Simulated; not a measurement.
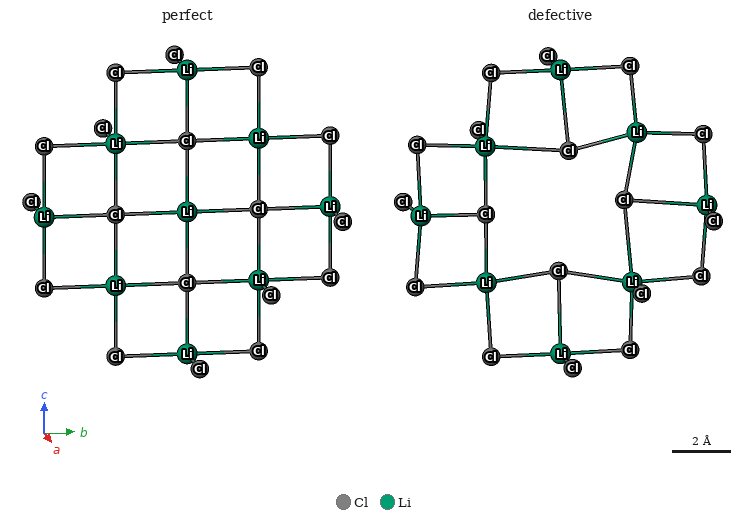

Left: perfect LiCl. Right: the same region with one point defect, after relaxing the atoms in a supercell of 64 sites. Style: ball-and-stick. Shown: the atoms within 6.0 Å of one point, in a slice 3.4 Å thick across the line of sight, slightly off an axis.

The calculation used an electronic-structure code, DFT, HSE06, PAW, plane waves. Settings: plane-wave cutoff 420 eV; k-point mesh 1 × 1 × 1; mesh shifted by (0.25, 0.25, 0.25); collinear spin. Fermi-Dirac smearing of 0.01 eV. A uniform background neutralises the charged cell. The axes drawn are those of the host's conventional cell.

Q: What kind of defect was made?

A: A lithium atom is taken out (a vacancy).

The charge state of the cell is +1.

Q: What does the relaxation do around it?

A: Around the empty Li site the host had 6 Cl at 2.53 Å; after relaxation the nearest atoms are 4 Cl at 2.19 to 2.29 Å. Of the host's atoms, a chlorine atom moves furthest from its site, by 0.47 Å.

Limits of the set-up: the cell is charged, on a uniform background, and energies carry no finite-size correction.

The HSE06 relaxation behind this (63 atoms in its input) took 79 s of wall time on one NVIDIA GB200 GPU, with 8 threads of Arm Neoverse V2. The machine was shared, so the time is rough. The program was a development build.
